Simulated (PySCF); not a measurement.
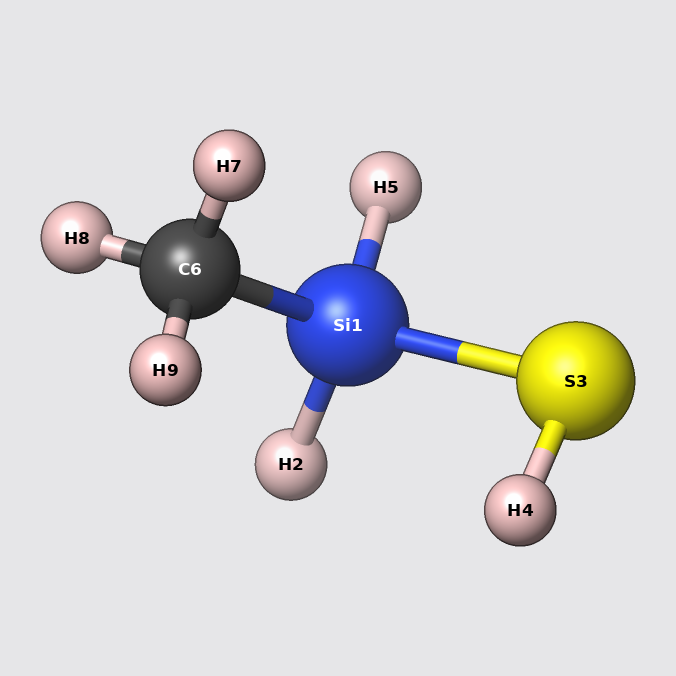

Atoms carry their numbers in the input. The computed structure is the end point of a PBE0-D4/def2-TZVP optimisation. No frequency run is at hand to confirm it as a minimum.

List the bonds and their lengths.

| bond | length (Å) |
| --- | --- |
| Si1–H2 | 1.487 |
| Si1–S3 | 2.143 |
| Si1–H5 | 1.485 |
| Si1–C6 | 1.865 |
| S3–H4 | 1.344 |
| C6–H7 | 1.092 |
| C6–H8 | 1.093 |
| C6–H9 | 1.093 |

The PBE0-D4/def2-TZVP run behind this (9 atoms in its input) took 3.5 min on 4 threads of Arm Neoverse V2. The host was shared with other jobs.
